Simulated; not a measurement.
## Run report: Ga3As2P, phonon calculation

The run: phonon calculation of Ga3As2P (6 atoms in the cell). Method and program: DFT PBE, scalar-relativistic, plane waves, PAW.

The structure was made by a generator, so it may or may not be a known phase.

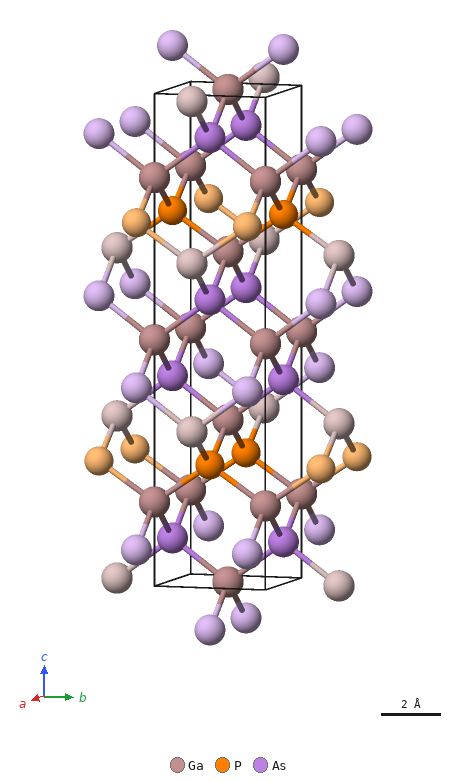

The structure as given in the input (ball-and-stick view of the cell 2 times as large as that of the calculation, set on its symmetry axes, seen slightly off an axis; neighbours outside the cell are drawn fainter). An atom can appear more than once, as a periodic image. Near neighbours in the periodic cell (some may lie outside the picture): Ga has 2 As at 2.47 Å and 2 P at 2.41 Å; Ga has 4 As at 2.47 Å; P has 4 Ga at 2.41 Å; As has 4 Ga at 2.47 Å.

### Outcome

```json
{"quantity": "outcome", "value": "refused by the program"}
{"quantity": "space group (tolerance 0.01 Å)", "value": "I-4m2 (119)"}
{"quantity": "hardware", "value": "4 threads of Arm Neoverse V2, 24 GiB of memory available, shared host"}
```

### What went wrong

The program refused the input: “memory limit exceeded: the `dfpt response` phase of `zone-centre response` needs 9.20 GiB against the run's memory maximum of 8.00 GiB; largest carriers: field vectors 3.82 GiB, scf state 1.55 GiB, retained responses 1.30 GiB, fixed right-hand sides 1.27 GiB, unmodelled-tail allowance 0.36 GiB …”

### Input
```yaml
crystal:
  lattice:
    - [-2.0021734492, 2.0021734492, 8.4996021039]
    - [2.0021734492, -2.0021734492, 8.4996021039]
    - [2.0021734492, 2.0021734492, -8.4996021039]
  atoms:
    - { symbol: Ga, position: [0.8292767647, 0.8292767647, 0.0] }
    - { symbol: Ga, position: [0.5, 0.5, 0.0] }
    - { symbol: Ga, position: [0.1707232353, 0.1707232353, 0.0] }
    - { symbol: P, position: [0.75, 0.25, 0.5] }
    - { symbol: As, position: [0.4146804439, 0.9146804439, 0.5] }
    - { symbol: As, position: [0.0853195561, 0.5853195561, 0.5] }
basis:
  ecutwfc: 420
kpoints:
  mp_grid: { grid: [12, 12, 12] }
hamiltonian:
  xc: pbe
scf:
  occupations: { method: fixed }
output:
  eigenvalues: true
phonons:
  method: dfpt
  dielectric: true
  rigid_motions: translations
  eigenvectors: true
```

Command:
```bash
dft run input.yaml --threads 4 --pin off --max-ram 8192MiB --backend cpu --events-out ev --progress --plain --runs-dir out
```

### Log
```
Engine: dft, aarch64-unknown-linux-gnu
Pseudopotentials: kind: paw
Pseudopotential: Ga, paw, valence charge 13, recommended cutoff 420 eV (normal), Ga.paw
Pseudopotential: P, paw, valence charge 5, recommended cutoff 420 eV (normal), P.paw
Pseudopotential: As, paw, valence charge 15, recommended cutoff 420 eV (normal), As.paw
Functional definition: PBE
  parameter kappa = 0.804
  parameter beta = 0.06672455060314922
  exchange = pbe_x(kappa = kappa, mu = beta*pi^2/3)
  correlation = pbe_c(beta = beta)
Error: memory limit exceeded: the `dfpt response` phase of `zone-centre response` needs 9.20 GiB against the run's memory maximum of 8.00 GiB; largest carriers: field vectors 3.82 GiB, scf state 1.55 GiB, retained responses 1.30 GiB, fixed right-hand sides 1.27 GiB, unmodelled-tail allowance 0.36 GiB; wavefunction blocks cannot be spilled: a `phonons` calculation is not among those that spill (`scf`, `evaluate`, and `md` and `relax` at a fixed cell)
with nothing else changed it takes a maximum of at least 9.20 GiB, with nothing to spare, and 10.12 GiB leaves up to a tenth: --max-ram 10.12GiB where that set the maximum, else more of the term that did, and with no share typed, where 10.12 GiB is over 0.88 of the host's memory or its container's limit, a share of 0.88 or more that holds the maximum too (--max-ram-frac F), where one does; The budget is ten elevenths of this run's memory maximum, which was set by `override`, `--max-ram`. Only more of that lifts it, as far as the next of its terms, where there is one: `probe`, the memory found free on the host or within its container's limit (plus what this process already holds); `hard-limit-fraction`, `--max-ram-frac`'s share of the host's memory or its container's limit, at most the whole. Or run on fewer --threads (every phase holds memory for each worker), or reduce the deck (k-points, bands, cutoff, basis.xc_grid; a resume cannot: its deck is fixed); --dry-run prints the memory plan (there is none under scf.eigensolver.kind: dense, nor of a phonons: deck that is refused for the q-mesh of its integrals; under relax.cell it leaves out what runs after the relaxation; the manual's page Python interface lists what else it leaves out, under The engine at run.memory_plan())
```

The PBE phonon run behind this lasted 6.4 s of wall time on 4 threads of Arm Neoverse V2. The machine was shared, and the program was a development build.
